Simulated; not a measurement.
# Electron bands of 1T-GeBr₂ monolayer in an electric field

1T-GeBr₂ monolayer, with a = 4.002 Å in the plane. Computed with PBE (a plane-wave cutoff of 420 eV and 18 × 18 × 1 k-points). The field stands at right angles to the layer. Each panel has its zero at its own valence-band top.

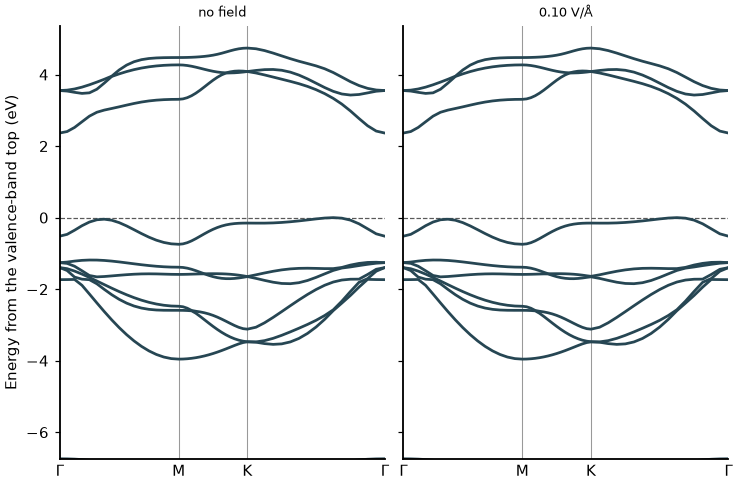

| field | gap on the path (eV) | smallest vertical gap (eV) | valence top | conduction bottom |
| --- | --- | --- | --- | --- |
| no field | 2.36 | 2.87 | between Γ and K (about 38 % of the way from Γ) | Γ |
| 0.10 V/Å | 2.36 | 2.87 | between Γ and K (about 38 % of the way from Γ) | Γ |

The gap on this path changes by less than 0.01 eV. Gaps from PBE tend to fall short of measured ones, often by a third or more. Spin–orbit coupling isn't included.

What the underlying runs cost (PBE-D3(BJ), GeBr2, 3 atoms, k-mesh 18×18×1, cutoff 420 eV), all on 4 threads of AMD EPYC 9R14 (Zen 4), shared host:

| run | wall time |
| --- | --- |
| SCF, bands and DOS | 8 s |
| SCF and bands | 4.9 s |
